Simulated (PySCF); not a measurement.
```xyz
16

C    -2.8217    0.1518   -0.3818
Si   -0.9926   -0.2490   -0.6814
N    -0.2043    0.0977    0.8614
Si    1.4323    0.1325    1.3563
C     2.4332   -0.0774   -0.2858
F     2.2863    0.9588   -1.1369
F     2.0979   -1.1806   -0.9885
F     3.7610   -0.1787   -0.0621
H    -2.9643    1.1867   -0.0838
H    -3.2519   -0.4778    0.3921
H    -3.3977   -0.0084   -1.2869
H    -0.8073   -1.6690   -0.9908
H    -0.4157    0.6290   -1.6966
H    -0.8554    0.2581    1.6143
H     1.8468   -0.9948    2.1907
H     1.8458    1.4302    1.8864
```

Geometry: GFN2-xTB.

The calculation used B3LYP/def2-SVPD, SCF density, gas phase (PySCF).

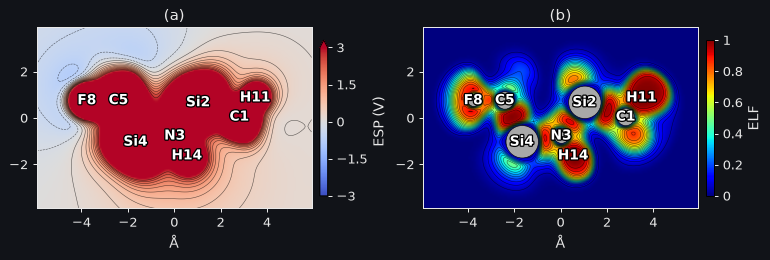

C$_{2}$H$_{8}$F$_{3}$NSi$_{2}$ (SMILES C[SiH2]N[SiH2]C(F)(F)F). (a) electrostatic potential; (b) electron localisation function on the plane of atoms Si4, N3 and H14. Grey discs cover the atomic cores in the ELF map.

Q: Interpret the plot.

A:
- The plane passes through C, Si, N, F and H nuclei.
- C–F (1.35 Å): the ELF peaks at about 0.85 between the atoms: a shared but strongly polarised pair.
- Si–N (1.71 Å): the ELF peaks at about 0.90 between the atoms (a polar covalent bond).
- C–Si (1.90 Å): the ELF peaks at about 0.95 between the atoms, as expected for a covalent bond.
- N–H (1.01 Å): the ELF climbs to about 1 towards the hydrogen, as it does in any bond to H; a covalent bond by its length.
- Si–N (1.77 Å): the ELF peaks at about 0.90 between the atoms: a shared but strongly polarised pair.
- The ELF also peaks beside F8, away from the bonds: lone-pair regions.
- Outside the dense part of the molecule the potential is most negative (−0.8 V) near F8.

Run time: the TDDFT B3LYP/def2-SVPD run behind this (16 atoms in its input) took 1.8 min on one thread of Arm Neoverse N1, with a peak memory of 0.94 GiB. The host was shared with other jobs, which can slow a run.
